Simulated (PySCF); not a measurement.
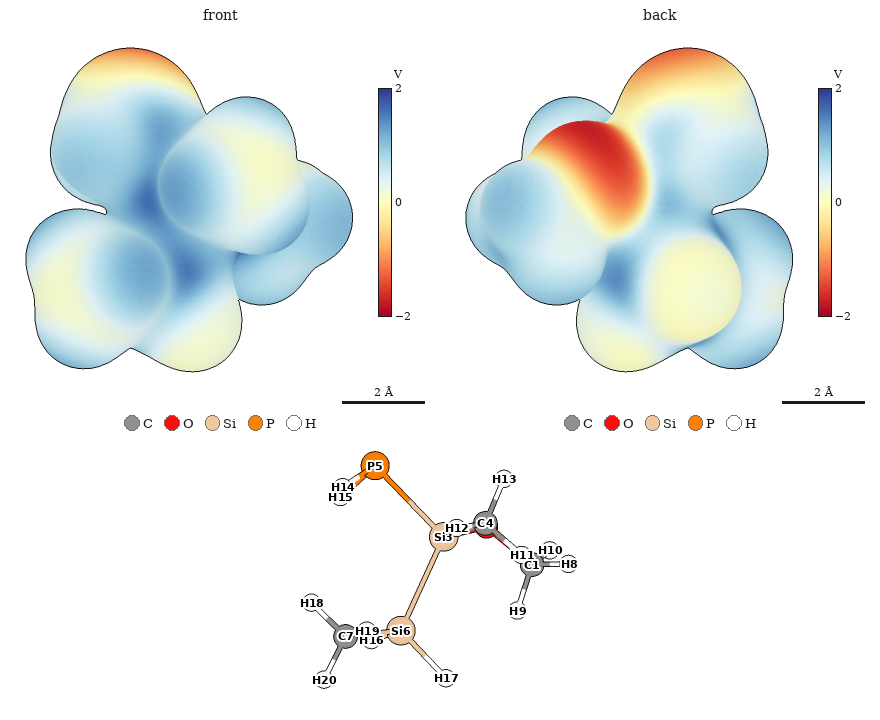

Figure. C3H13OPSi2. The electrostatic potential painted on the density surface at 0.004 e/bohr³, seen from the front and from behind; the colour scale runs from red (negative) to blue (positive). The bare structure is drawn below in the same view.

Geometry: PBE0-D3(BJ)/def2-SVP.

Level of theory: PBE0/pcSseg-1, SCF density, gas phase, non-relativistic in PySCF.

```xyz
20

C    -2.6755    1.0625   -0.4571
O    -2.1598   -0.1233    0.0759
Si   -0.5603   -0.3338    0.5277
C    -0.1546    0.6585    2.0714
P    -0.4381   -2.5293    1.0653
Si    0.9008    0.2030   -1.2373
C     2.6692   -0.2642   -0.7684
H    -2.6706    1.8882    0.2789
H    -2.1136    1.4020   -1.3481
H    -3.7190    0.8905   -0.7623
H    -0.2691    1.7390    1.8903
H     0.8848    0.4800    2.3901
H    -0.8229    0.3734    2.8993
H     0.9794   -2.4724    1.2560
H    -0.3269   -2.9744   -0.2882
H     0.4768   -0.5575   -2.4579
H     0.8462    1.6628   -1.5850
H     2.7372   -1.3372   -0.5330
H     3.0038    0.3023    0.1143
H     3.3638   -0.0492   -1.5946
```

Question: Where is the surface potential most negative and most positive?

Answer: The most negative region (about −1.7 V) lies over O2, the most positive (about +1.6 V) over Si3. O2 is a likely acceptor of a hydrogen bond.

Question: How polar is the molecule by this calculation?

Answer: Its dipole moment is 2.19 D.

Time and hardware: the PBE0/pcSseg-1 NMR shielding run behind this (20 atoms in its input) took 49 s (wall time) on one thread of Arm Neoverse V1, with a peak memory of 0.97 GiB. The host was shared with other jobs.
